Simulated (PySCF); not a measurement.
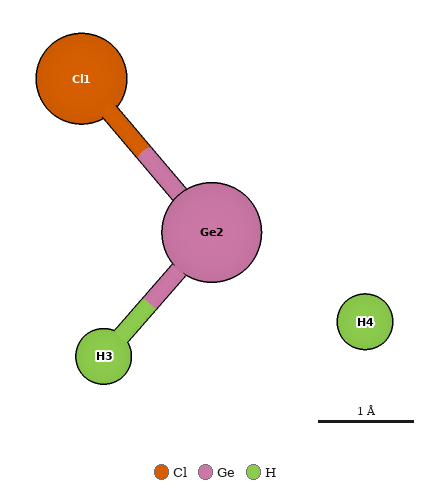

**Figure 1.** The structure as given in the input (ball-and-stick view, seen at a tilt; atoms are numbered from 1 in the order of the input). Sticks mark near contacts. Bond lengths as drawn: Cl–Ge 2.32 Å and Ge–H 1.76 Å.

## Run report: GeH$_{2}$Cl (charge −1), single-point calculation

The run: single-point calculation of GeH$_{2}$Cl, charge −1. Method and program: CCSD(T)/STO-3G, UHF (PySCF 2.14.0).

A bond length was changed on purpose from its optimised value.

Log
```
converged SCF energy = -2507.11333600994  <S^2> = 3.003251e-10  2S+1 = 1
<class 'pyscf.scf.uhf.UHF'> wavefunction has an internal instability
converged SCF energy = -2507.24961284458  <S^2> = 1.0055025  2S+1 = 2.2409841
<class 'pyscf.scf.uhf.UHF'> wavefunction is stable in the internal stability analysis
E(UCCSD) = -2507.286666704688  E_corr = -0.03705386011247067
UCCSD(T) correction = -0.000222825066416003
E(CCSD(T)) = -2507.286889530
```

This output came from the following input.

Input (input.py)
```python
from pyscf import gto, cc

system = gto.M(
    atom='''
Cl    -6.001698    -1.167021     0.188627
Ge    -2.973828    -3.427757    -2.037962
H     -2.755338    -1.177736    -4.466373
H      2.603816     0.062002     1.130680
''',
    max_memory=1860,
    verbose=3,
    unit='bohr',
    spin=0,
    basis='sto-3g',
    charge=-1,
)

myscf = system.UHF()
myscf.conv_tol = 1e-10
myscf.kernel()
if not myscf.converged:
    myscf = myscf.newton().run(myscf.mo_coeff, myscf.mo_occ)
for _ in range(3):
    mo, _, stable, _ = myscf.stability(return_status=True)
    if stable:
        break
    myscf.kernel(myscf.make_rdm1(mo, myscf.mo_occ))

mycc = cc.CCSD(myscf, frozen=14)
mycc.kernel()
e_t = mycc.ccsd_t()
energy = mycc.e_tot + e_t
print('E(%s) = %.9f' % ('CCSD(T)', energy))
```

Run as:
```bash
OMP_NUM_THREADS=1 python input.py
```

Results in brief

```json
{"quantity": "outcome", "value": "converged"}
{"quantity": "total energy", "value": "−2507.286890 hartree"}
{"quantity": "SCF energy", "value": "−2507.249613 hartree"}
{"quantity": "correlation energy", "value": "−0.037277 hartree"}
{"quantity": "(T) correction", "value": "−0.000223 hartree"}
{"quantity": "basis functions", "value": "29"}
{"quantity": "T1 diagnostic", "value": "0.006"}
{"quantity": "⟨S²⟩", "value": "1.006"}
{"quantity": "HOMO of the SCF reference", "value": "2.40 eV"}
{"quantity": "LUMO of the SCF reference", "value": "11.70 eV"}
{"quantity": "hardware", "value": "1 thread of Arm Neoverse V1, 24 GiB of memory available, shared host"}
{"quantity": "wall time", "value": "1.5 s"}
{"quantity": "peak memory", "value": "0.12 GiB"}
```

Notes

The record of the run, not the program, notes: dipole of an ion depends on the origin; spin contamination. ⟨S²⟩ is 1.01 against 0.00 for a pure state: the solution is spin-contaminated.
